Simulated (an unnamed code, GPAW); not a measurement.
# Cutoff, mesh and smearing for Si/Nb(110)

Wanted: a convergence study on the slab Si/Nb(110).

Main program and level: GPAW 26.7.0 and the unnamed code; unnamed-code plane waves; slab in vacuum with a dipole correction, relaxation; PAW set soft_1, in the first sound run; inputs show where later runs differ.

## Step 1: The structure

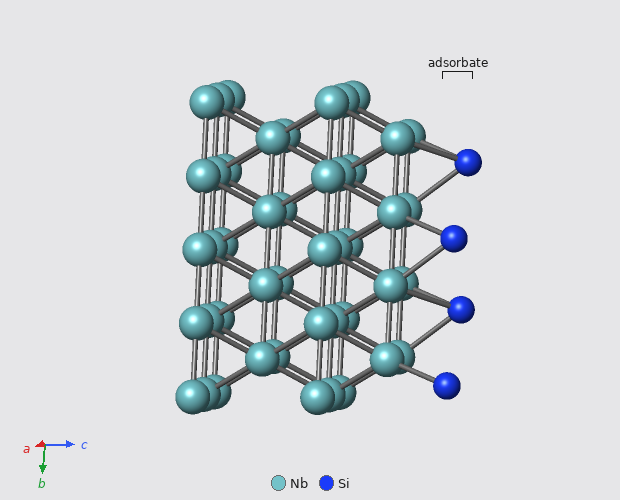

The cell as given, from the side, with the c axis across the page (niobium teal, silicon blue). 1×2×1 cells are drawn. Some periodic images of atoms are drawn too.

The cell holds 18 atoms: 16 Nb and 2 Si. Cell: a = 5.716 Å, b = 5.716 Å, c = 27.413 Å, α = 90.0°, β = 90.0°, γ = 70.5°. Vacuum lies along c.

## Step 2: Relaxation

Forces are removed first; all later runs use this geometry. The lowest 8 atoms are held at bulk positions and keep their forces.

File input.yaml:

```yaml
crystal:
  lattice:
    - [4.6669047558, -3.3, 0.0]
    - [4.6669047558, 3.3, 0.0]
    - [0.0, 0.0, 27.4128015891]
  atoms:
    - { symbol: Nb, position: [0.0, 0.0, 0.3283137614] }
    - { symbol: Nb, position: [0.25, 0.25, 0.4134364866] }
    - { symbol: Nb, position: [0.0, 0.0, 0.4985592119] }
    - { symbol: Nb, position: [0.25, 0.25, 0.5836819371] }
    - { symbol: Nb, position: [0.0, 0.5, 0.3283137614] }
    - { symbol: Nb, position: [0.25, 0.75, 0.4134364866] }
    - { symbol: Nb, position: [0.0, 0.5, 0.4985592119] }
    - { symbol: Nb, position: [0.25, 0.75, 0.5836819371] }
    - { symbol: Nb, position: [0.5, 0.0, 0.3283137614] }
    - { symbol: Nb, position: [0.75, 0.25, 0.4134364866] }
    - { symbol: Nb, position: [0.5, 0.0, 0.4985592119] }
    - { symbol: Nb, position: [0.75, 0.25, 0.5836819371] }
    - { symbol: Nb, position: [0.5, 0.5, 0.3283137614] }
    - { symbol: Nb, position: [0.75, 0.75, 0.4134364866] }
    - { symbol: Nb, position: [0.5, 0.5, 0.4985592119] }
    - { symbol: Nb, position: [0.75, 0.75, 0.5836819371] }
    - { symbol: Si, position: [0.42, 0.42, 0.6716862386] }
    - { symbol: Si, position: [0.92, 0.92, 0.6716862386] }
kpoints:
  mp_grid: { grid: [6, 6, 1] }
hamiltonian:
  xc: pbe
  pseudopotentials: { kind: paw, paw: { folder: soft_1 } }
scf:
  occupations: { method: fermi_dirac, width: 0.1 }
efield:
  axis: 3
  dipole_correction: true
  ramp_width: 0.05
relax:
  f_tol: 0.02
  max_steps: 60
  constraints: [{ sites: [0, 1, 4, 5, 8, 9, 12, 13] }]
output:
  write_potential: true
  write_density: true
  volumetric_format: npy
```

Run with:

```bash
$ dft run input.yaml --threads 4 --pin off --max-ram 8192MiB --backend cpu --events-out ev --progress --plain --runs-dir out
```

Numbers of over 12 decimals in the logs are rounded to 6 here.

The log of the run:

```text
Engine: dft, aarch64-unknown-linux-gnu
Pseudopotentials: kind: paw
Pseudopotential: Nb, paw, valence charge 13, recommended cutoff 420 eV (normal), soft_1/Nb.paw
Pseudopotential: Si, paw, valence charge 4, recommended cutoff 420 eV (normal), soft_1/Si.paw
Functional definition: PBE
  parameter kappa = 0.804
  parameter beta = 0.066725
  exchange = pbe_x(kappa = kappa, mu = beta*pi^2/3)
  correlation = pbe_c(beta = beta)
Crystal: 18 atoms, lattice volume = 844.357 Å³
Basis set: ecut = 420 eV, 16523 PW (Γ), exchange–correlation on 80×80×384 points (8 copies of the dense FFT grid, shifted against one another)
Bands: 130, of which v1, the nominal top of the filled ones, is band 108 counted from 1 (107 counted from 0)
Symmetry: 4 space group operations
Space group: Pm (ITA 6), of the structure as read, at distance tolerance 9.5e-5 Å
k-points: 13 of 36 (time reversal used)
Non-local potential: Nb, projectors of the file, l = 0: 3, l = 1: 2, l = 2: 2, l = 3: 1
Non-local potential: Si, projectors of the file, l = 0: 2, l = 1: 2, l = 2: 1
PAW form: soft (Blöchl's): semilocal exchange-correlation on the pseudo side does not see the compensation charge
PAW one-centre angular grid: Nb, 590 points (default); XC on 64 Gauss nodes
PAW one-centre angular grid: Si, 110 points (default); XC on 64 Gauss nodes
Initial density: superposition of atomic densities (neutral atoms: chi_scale 0, normalization atom)
Initial wavefunctions: pseudopotential atomic-orbital guess
Functional: x = pbe(κ = 0.804, μ = 0.219515), c = pbe(β = 0.066725)
SCF iter   1: F=—  HF=-74114.302810 eV  |F-HF|=—  |Δ(HF+E_count)|=         —  Δρ=5.21e-2  dr2=1.98e2  ethr=3.10e-3  p=0.000 e·Å  D=1.88e-8 V/Å  ΔV_dip=-0.00 eV  dr2_dipole=3.40e-1  V_vac-E_F(+/−)=6.65/6.65 eV  ⟨swp⟩=8.9  Hψ=8180  notcnv=0
efield: sawtooth ramp at fractional position 0.9750 (placed from the atoms, in the widest stretch of the axis that holds none; the zero of the levels goes with the place), width 0.0500; the density the first Hamiltonian is built on has a dipole p = 0.000 e·Å; the dipole correction subtracts the counter field D = 1.88e-8 V/Å, which shifts the + side's vacuum level by -0.00 eV against the − side's; the planar-averaged density in the ramp window peaks in size at 7.6e-7 e/Å³
preconditioner: auto → LDOS  [metal: Δε(μ)=0.008 eV  Ē_g=3.780 eV  σ=0.100 eV  W_gap=0.02  n_scr=134 (ndim 8)  ℏωp=12.0 eV  f_vac=0.523  D(μ)=17.20/eV (n_scr^D=96)  β→1.0]
SCF iter   2: F=—  HF=-74103.805524 eV  |F-HF|=—  |Δ(HF+E_count)|=    1.05e1  Δρ=3.24e-2  dr2=8.93e1  ethr=3.10e-3  p=-0.288 e·Å  D=-6.18e-2 V/Å  ΔV_dip=1.69 eV  dr2_dipole=8.89e-1  V_vac-E_F(+/−)=5.41/3.72 eV  ⟨swp⟩=5.8  Hψ=4642  notcnv=0
SCF iter   3: F=—  HF=-74100.198502 eV  |F-HF|=—  |Δ(HF+E_count)|=    3.61e0  Δρ=6.98e-3  dr2=1.98e0  ethr=3.10e-3  p=-0.063 e·Å  D=-1.36e-2 V/Å  ΔV_dip=0.37 eV  dr2_dipole=1.36e-2  V_vac-E_F(+/−)=5.32/4.94 eV  ⟨swp⟩=4.2  Hψ=3772  notcnv=0
SCF iter   4: F=—  HF=-74100.130122 eV  |F-HF|=—  |Δ(HF+E_count)|=   6.84e-2  Δρ=2.18e-3  dr2=9.23e-2  ethr=9.15e-4  p=-0.107 e·Å  D=-2.30e-2 V/Å  ΔV_dip=0.63 eV  dr2_dipole=9.90e-3  V_vac-E_F(+/−)=5.24/4.61 eV  ⟨swp⟩=3.0  Hψ=2451  notcnv=0
SCF iter   5: F=—  HF=-74100.119434 eV  |F-HF|=—  |Δ(HF+E_count)|=   1.07e-2  Δρ=7.02e-4  dr2=2.04e-2  ethr=4.27e-5  p=-0.102 e·Å  D=-2.19e-2 V/Å  ΔV_dip=0.60 eV  dr2_dipole=3.10e-5  V_vac-E_F(+/−)=5.18/4.58 eV  ⟨swp⟩=2.8  Hψ=3376  notcnv=0
SCF iter   6: F=—  HF=-74100.120254 eV  |F-HF|=—  |Δ(HF+E_count)|=   8.21e-4  Δρ=2.28e-4  dr2=1.28e-3  ethr=9.45e-6  p=-0.104 e·Å  D=-2.22e-2 V/Å  ΔV_dip=0.61 eV  dr2_dipole=1.25e-6  V_vac-E_F(+/−)=5.16/4.55 eV  ⟨swp⟩=1.5  Hψ=1882  notcnv=0
SCF iter   7: F=—  HF=-74100.120235 eV  |F-HF|=—  |Δ(HF+E_count)|=   1.89e-5  Δρ=6.17e-5  dr2=7.11e-5  ethr=5.93e-7  p=-0.105 e·Å  D=-2.25e-2 V/Å  ΔV_dip=0.62 eV  dr2_dipole=1.63e-5  V_vac-E_F(+/−)=5.16/4.54 eV  ⟨swp⟩=2.3  Hψ=2584  notcnv=0
SCF iter   8: F=-74100.120256 eV  HF=-74100.120259 eV  |F-HF|=2.92e-6  |Δ(HF+E_count)|=   2.34e-5  Δρ=2.60e-5  dr2=9.55e-6  ethr=4.63e-9  p=-0.106 e·Å  D=-2.27e-2 V/Å  ΔV_dip=0.62 eV  dr2_dipole=3.19e-7  V_vac-E_F(+/−)=5.16/4.54 eV  ⟨swp⟩=13.9  Hψ=17748  notcnv=0
SCF 1 converged in 8 iterations: F = -74100.120256 eV  dr2 = 9.55e-6
  greatest PAW one-centre occupation: 0.998 electrons in one spin orbital (limit 2), on the Nb atom at site 9 (counted from 0), in its partial waves of l = 0
relax step   1: F+E_penalty+E_count = -74100.12025575 eV  Δ(F+E_penalty+E_count) = +0.000e0 eV  max|allowed force component| = 1.503e0 eV/Å  Δτ_max = 0.0000 Å  (8 SCF iters, dr2 threshold 1.00e-5 eV, accepted)
Initial density: handed on by an earlier stage of this run
Initial wavefunctions: those handed on with the density
SCF iter   1: F=—  HF=-74100.980192 eV  |F-HF|=—  |Δ(HF+E_count)|=         —  Δρ=6.57e-3  dr2=7.56e0  ethr=3.10e-3  p=-0.106 e·Å  D=-2.27e-2 V/Å  ΔV_dip=0.62 eV  dr2_dipole=2.51e0  V_vac-E_F(+/−)=5.19/4.57 eV  ⟨swp⟩=4.2  Hψ=3365  notcnv=0
efield: sawtooth ramp at fractional position 0.9750 (handed on by an earlier solve), width 0.0500; the density the first Hamiltonian is built on has a dipole p = -0.106 e·Å; the dipole correction subtracts the counter field D = -2.27e-2 V/Å, which shifts the + side's vacuum level by +0.62 eV against the − side's; the planar-averaged density in the ramp window peaks in size at 2.1e-6 e/Å³
preconditioner: auto → LDOS  [metal: Δε(μ)=0.011 eV  Ē_g=3.309 eV  σ=0.100 eV  W_gap=0.03  n_scr=134 (ndim 8)  ℏωp=12.0 eV  f_vac=0.533  D(μ)=24.05/eV (n_scr^D=150)  β→1.0]
SCF iter   2: F=—  HF=-74100.807152 eV  |F-HF|=—  |Δ(HF+E_count)|=   1.73e-1  Δρ=2.03e-3  dr2=1.98e-1  ethr=3.10e-3  p=-0.104 e·Å  D=-2.23e-2 V/Å  ΔV_dip=0.61 eV  dr2_dipole=5.74e-2  V_vac-E_F(+/−)=5.16/4.54 eV  ⟨swp⟩=1.9  Hψ=2040  notcnv=0
SCF iter   3: F=—  HF=-74100.805475 eV  |F-HF|=—  |Δ(HF+E_count)|=   1.68e-3  Δρ=1.37e-3  dr2=5.66e-2  ethr=9.15e-5  p=-0.108 e·Å  D=-2.31e-2 V/Å  ΔV_dip=0.63 eV  dr2_dipole=4.38e-3  V_vac-E_F(+/−)=5.17/4.53 eV  ⟨swp⟩=2.4  Hψ=3093  notcnv=0
SCF iter   4: F=—  HF=-74100.796380 eV  |F-HF|=—  |Δ(HF+E_count)|=   9.09e-3  Δρ=2.75e-4  dr2=1.45e-3  ethr=2.62e-5  p=-0.104 e·Å  D=-2.22e-2 V/Å  ΔV_dip=0.61 eV  dr2_dipole=4.00e-11  V_vac-E_F(+/−)=5.14/4.53 eV  ⟨swp⟩=2.1  Hψ=2795  notcnv=0
SCF iter   5: F=—  HF=-74100.796144 eV  |F-HF|=—  |Δ(HF+E_count)|=   2.36e-4  Δρ=8.38e-5  dr2=1.31e-4  ethr=6.73e-7  p=-0.102 e·Å  D=-2.19e-2 V/Å  ΔV_dip=0.60 eV  dr2_dipole=7.02e-8  V_vac-E_F(+/−)=5.13/4.53 eV  ⟨swp⟩=3.0  Hψ=3466  notcnv=0
[...]
SCF iter   6: F=-74101.115013 eV  HF=-74101.115019 eV  |F-HF|=5.25e-6  |Δ(HF+E_count)|=   1.74e-5  Δρ=2.55e-5  dr2=1.25e-5  ethr=2.12e-9  p=-0.061 e·Å  D=-1.30e-2 V/Å  ΔV_dip=0.36 eV  dr2_dipole=1.61e-7  V_vac-E_F(+/−)=4.88/4.52 eV  ⟨swp⟩=11.0  Hψ=16574  notcnv=0
SCF 3 converged in 6 iterations: F = -74101.115013 eV  dr2 = 1.25e-5
relax step   3: F+E_penalty+E_count = -74101.11501349 eV  Δ(F+E_penalty+E_count) = -3.189e-1 eV  max|allowed force component| = 3.722e-1 eV/Å  Δτ_max = 0.1948 Å  (6 SCF iters, dr2 threshold 5.49e-5 eV, accepted)
[...]
relax step   4: F+E_penalty+E_count = -74101.33732592 eV  Δ(F+E_penalty+E_count) = -2.223e-1 eV  max|allowed force component| = 2.919e-1 eV/Å  Δτ_max = 0.1951 Å  (6 SCF iters, dr2 threshold 2.18e-5 eV, accepted)
[...]
relax step   5: F+E_penalty+E_count = -74101.46615547 eV  Δ(F+E_penalty+E_count) = -1.288e-1 eV  max|allowed force component| = 1.171e-1 eV/Å  Δτ_max = 0.1950 Å  (6 SCF iters, dr2 threshold 1.34e-5 eV, accepted)
[...]
relax step   6: F+E_penalty+E_count = -74101.50169269 eV  Δ(F+E_penalty+E_count) = -3.554e-2 eV  max|allowed force component| = 1.057e-1 eV/Å  Δτ_max = 0.2000 Å  (7 SCF iters, dr2 threshold 2.20e-6 eV, accepted)
[...]
relax step   7: F+E_penalty+E_count = -74101.50586149 eV  Δ(F+E_penalty+E_count) = -4.169e-3 eV  max|allowed force component| = 4.721e-2 eV/Å  Δτ_max = 0.0431 Å  (6 SCF iters, dr2 threshold 1.80e-6 eV, accepted)
[...]
relax step   8: F+E_penalty+E_count = -74101.50643048 eV  Δ(F+E_penalty+E_count) = -5.690e-4 eV  max|allowed force component| = 6.669e-3 eV/Å  Δτ_max = 0.0120 Å  (6 SCF iters, dr2 threshold 4.44e-7 eV, accepted)
iter 1 solved again at ethr=1.08e-11 eV; its pass at ethr=3.10e-3 eV (dr2=2.33e-8 eV) is discarded
SCF iter   1: F=—  HF=-74101.506388 eV  |F-HF|=—  |Δ(HF+E_count)|=         —  Δρ=1.44e-6  dr2=2.35e-8  ethr=1.08e-11  p=-0.026 e·Å  D=-5.64e-3 V/Å  ΔV_dip=0.15 eV  dr2_dipole=1.16e-9  V_vac-E_F(+/−)=4.69/4.53 eV  ⟨swp⟩=1.1  Hψ=4005  notcnv=0
efield: sawtooth ramp at fractional position 0.9750 (handed on by an earlier solve), width 0.0500; the density the first Hamiltonian is built on has a dipole p = -0.026 e·Å; the dipole correction subtracts the counter field D = -5.64e-3 V/Å, which shifts the + side's vacuum level by +0.15 eV against the − side's; the planar-averaged density in the ramp window peaks in size at 2.1e-6 e/Å³
preconditioner: auto → LDOS  [metal: Δε(μ)=0.011 eV  Ē_g=3.367 eV  σ=0.100 eV  W_gap=0.03  n_scr=134 (ndim 8)  ℏωp=12.0 eV  f_vac=0.546  D(μ)=22.81/eV (n_scr^D=134)  β→1.0]
SCF iter   2: F=-74101.506430 eV  HF=-74101.506430 eV  |F-HF|=3.78e-10  |Δ(HF+E_count)|=   4.27e-5  Δρ=1.02e-6  dr2=1.52e-8  ethr=1.08e-11  p=-0.026 e·Å  D=-5.64e-3 V/Å  ΔV_dip=0.15 eV  dr2_dipole=7.96e-10  V_vac-E_F(+/−)=4.69/4.53 eV  ⟨swp⟩=10.5  Hψ=12224  notcnv=0
SCF 9 converged in 2 iterations: F = -74101.506430 eV  dr2 = 1.52e-8
relax step   9: F+E_penalty+E_count = -74101.50643048 eV  Δ(F+E_penalty+E_count) = +5.675e-10 eV  max|allowed force component| = 6.675e-3 eV/Å  Δτ_max = 0.0000 Å  (2 SCF iters, accepted)
NSCF: frozen V_eff on 13 k-points
the band table was solved once a step of the walk had ended and its energy, with any forces and stress, was formed, with the checks that follow a solve (7525 applications of the Hamiltonian). They found nothing against the state; the energy, forces and stress were not computed again (output.eigenvalues in the input reference)
SCF converged after 2 iterations
Free energy (F): -74101.506430 eV
Harris-Foulkes:  -74101.506430 eV  (|F-HF|=3.78e-10)
Internal energy: -74100.750103 eV  (E = F + TS)
E sigma→0 (E₀):  -74101.128267 eV
Entropy (-TS):   -0.756327 eV (-42.018 meV/atom)
Fermi energy:    3.656919 eV
Dipole field:    D = -0.005623 V/Å  (p = -0.026236 e·Å, saw-weighted, corrected)
Work function:   Φ+ = 4.6874 eV   Φ− = 4.5333 eV
Levels:          The Fermi level and band energies are counted from a zero that moves with the ramp; work functions are not
--- Per-component energies (eV) ---
  E_band       = -4041.930166
  E_kinetic    = 6033.794427
  E_local      = -272919.900827  (includes V_loc(G=0)·N_el)
  E_nonlocal   = 1570.402005
  E_hartree    = 133226.757149
  E_xc         = -2753.680071
  E_vxc        = -3290.967671  (∫ρ·V_xc dr)
  E_paw        = -50338.101494  (= ΣΔE_a)
  E_vpaw       = -1887.545043  (= ΣTr[D̂ρ^β])
  E_aug_tail   = 0.000774  (compensation charges beyond the density's cutoff)
  E_efield     = 0.000074  (sawtooth field / dipole correction)
  E_vefield    = -1.209250  (∫n·V_field dr)
  E_ewald      = 111079.977860
  E_smearing   = -0.756327  (= −TS)
  E_closure    = 0.000000  (closes the sum)
  Σ components = -74101.506430   (vs F -74101.506430, Δ=0.00e0)
--- Forces (eV/Å), atoms counted from 1 ---
  atom   1  Nb     0.00007076    -0.00000000     0.29267330
  atom   2  Nb    -0.00208119     0.00000000    -0.40306351
  atom   3  Nb     0.00016547     0.00000000     0.00016398
  atom   4  Nb     0.00051413    -0.00000000     0.00378490
  atom   5  Nb     0.00020118    -0.00000000     0.38407421
  atom   6  Nb    -0.00128874     0.00000000    -0.27344713
  atom   7  Nb     0.00016671    -0.00000000    -0.00147776
  atom   8  Nb     0.00077963    -0.00000000     0.00395596
  atom   9  Nb     0.00020118    -0.00000000     0.38407421
  atom  10  Nb    -0.00128874     0.00000000    -0.27344713
  atom  11  Nb     0.00016671    -0.00000000    -0.00147776
  atom  12  Nb     0.00077963    -0.00000000     0.00395596
  atom  13  Nb     0.00007076    -0.00000000     0.29267330
  atom  14  Nb    -0.00208119     0.00000000    -0.40306351
  atom  15  Nb     0.00016547     0.00000000     0.00016398
  atom  16  Nb     0.00051413    -0.00000000     0.00378490
  atom  17  Si     0.00144528    -0.00000000    -0.00667451
  atom  18  Si     0.00144528    -0.00000000    -0.00667451
  max |Σ_I F_I| component: 5.35e-5 eV/Å
--- Band table (eV; the first three rows and the last of 13) ---
  k-point 0: bands = [... 104 lower, 3.7587, 3.7872, 3.9854, 4.2388, 4.2405, 4.3277, 4.3588, 4.5083, ... 18 higher]
  k-point 1: bands = [... 104 lower, 3.6544, 3.8092, 3.8860, 3.9525, 4.0931, 4.1592, 4.2219, 4.2801, ... 18 higher]
  k-point 2: bands = [... 104 lower, 3.3991, 3.4308, 3.5677, 3.5968, 3.6929, 3.7648, 3.7920, 3.9012, ... 18 higher]
  k-point 12: bands = [... 104 lower, 3.3012, 3.5464, 3.7629, 3.7888, 3.8028, 3.8131, 3.8208, 3.9232, ... 18 higher]
--- Relaxed structure (9 steps of the walk, 9 accepted, 0 SCFs on fresh bases) ---
  F+E_penalty+E_count = -74101.50643048 eV   max|allowed force component| = 6.675e-3 eV/Å
  atoms:
    - { symbol: Nb, position: [0.0, 0.0, 0.3283137614] }
    - { symbol: Nb, position: [0.25, 0.25, 0.4134364866] }
    - { symbol: Nb, position: [-9.985457270686203e-5, -9.9854572706862e-5, 0.499199] }
    - { symbol: Nb, position: [0.249733, 0.249733, 0.588426] }
    - { symbol: Nb, position: [-5.551115123125783e-17, 0.5, 0.3283137614] }
    - { symbol: Nb, position: [0.25, 0.75, 0.4134364866] }
    - { symbol: Nb, position: [-0.000124078, 0.499876, 0.499565] }
    - { symbol: Nb, position: [0.249791, 0.749791, 0.581255] }
    - { symbol: Nb, position: [0.5, -5.551115123125783e-17, 0.3283137614] }
    - { symbol: Nb, position: [0.75, 0.25, 0.4134364866] }
    - { symbol: Nb, position: [0.499876, -0.000124078, 0.499565] }
    - { symbol: Nb, position: [0.749791, 0.249791, 0.581255] }
    - { symbol: Nb, position: [0.5, 0.5, 0.3283137614] }
    - { symbol: Nb, position: [0.75, 0.75, 0.4134364866] }
    - { symbol: Nb, position: [0.499900, 0.499900, 0.499199] }
    - { symbol: Nb, position: [0.749733, 0.749733, 0.588426] }
    - { symbol: Si, position: [0.499580, 0.499580, 0.650352] }
    - { symbol: Si, position: [0.999580, 0.999580, 0.650352] }
```

The job ended after 5.8 min (4 threads of Arm Neoverse V1, shared host; peak memory 2.6 GiB).

Step by step:

```tsv
step	energy less that of the first step (eV)	largest force component (eV/Å)
1	0.0000	1.5027
2	-0.6759	0.9374
3	-0.9948	0.3722
4	-1.2171	0.2919
5	-1.3459	0.1171
6	-1.3814	0.1057
7	-1.3856	0.0472
8	-1.3862	0.0067
9	-1.3862	0.0067
```

Forces are held to the 4 operations that the run works with; a distortion that breaks them can't arise in this run.

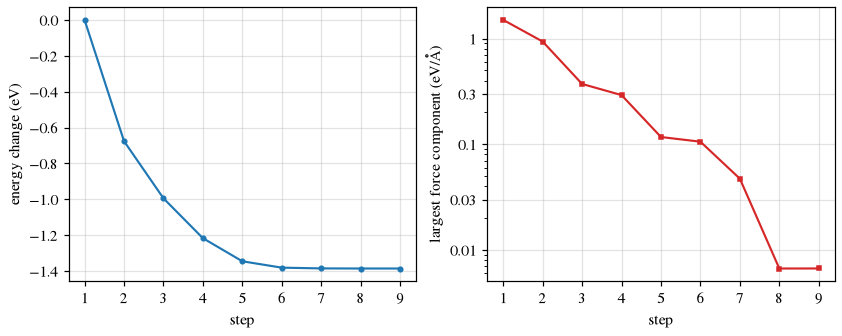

Energy and largest force along the relaxation.

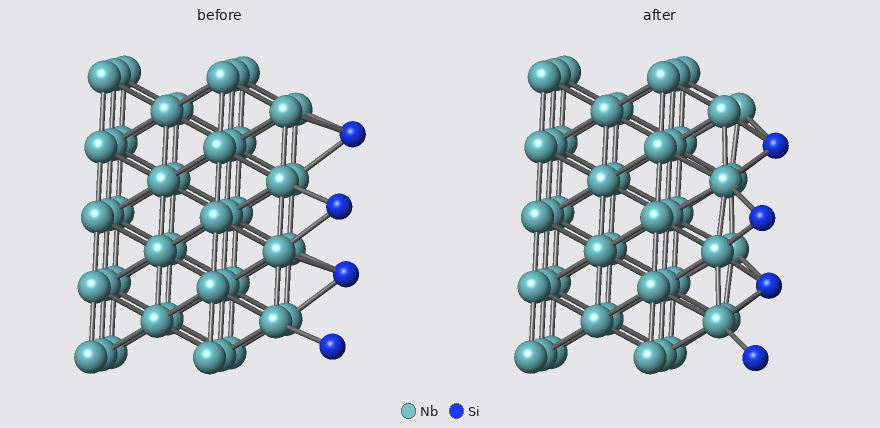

Before and after, at one scale.

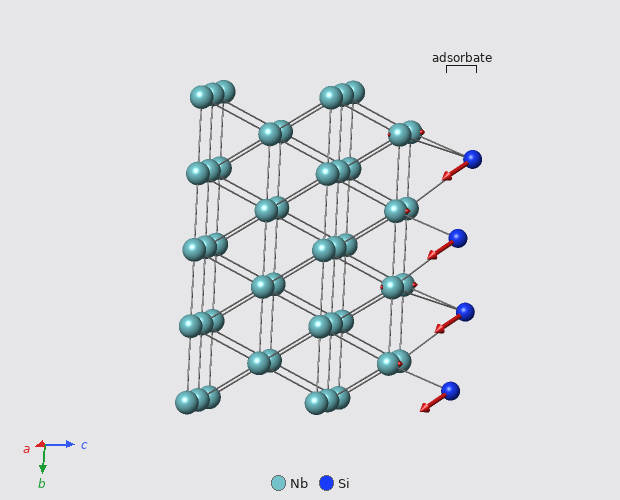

Displacements in the relaxation, exaggerated; the longest in the cell stands for 0.95 Å. 1×2×1 cells are drawn. Some periodic images of atoms are drawn too.

The atoms that moved most (Å):

```tsv
atom	dx	dy	dz	length
Si18	0.743	0.000	-0.585	0.945
Si17	0.743	0.000	-0.585	0.945
Nb16	-0.002	0.000	0.130	0.130
Nb4	-0.002	0.000	0.130	0.130
Nb12	-0.002	0.000	-0.067	0.067
Nb8	-0.002	0.000	-0.067	0.067
Nb7	-0.001	0.000	0.028	0.028
Nb11	-0.001	0.000	0.028	0.028
```

Final coordinates:

```
Nb Si
1.0
     4.66690   -3.30000    0.00000
     4.66690    3.30000    0.00000
     0.00000    0.00000   27.41280
Nb Si
16 2
Direct
  0.00000 0.00000 0.32831
  0.25000 0.25000 0.41344
  0.99990 0.99990 0.49920
  0.24973 0.24973 0.58843
  0.00000 0.50000 0.32831
  0.25000 0.75000 0.41344
  0.99988 0.49988 0.49957
  0.24979 0.74979 0.58126
  0.50000 0.00000 0.32831
  0.75000 0.25000 0.41344
  0.49988 0.99988 0.49957
  0.74979 0.24979 0.58126
  0.50000 0.50000 0.32831
  0.75000 0.75000 0.41344
  0.49990 0.49990 0.49920
  0.74973 0.74973 0.58843
  0.49958 0.49958 0.65035
  0.99958 0.99958 0.65035
```

This step gave:

| Item | Value |
| --- | --- |
| free energy | -74101.5064 eV |
| smearing term TS | 0.7563 eV |
| symmetry operations | 4 |
| upper work function | 4.687 eV |
| lower work function | 4.533 eV |
| dipole along the normal | -0.02624 e·Å |
| dipole field | -0.005623 V/Å |
| vacuum level above | 8.344 eV |
| vacuum level below | 8.190 eV |

(Continued in part 2 of 3.)

[Logs are printed without paths, hosts, clocks, repeated set-up lines and the standing remarks that a program may print on its own settings, such as how far it seeks lower states.]

[Hosts, paths, dates, database ids (printed as entryN), source tags and the programs' standing remarks are cut or masked in the printed files.]
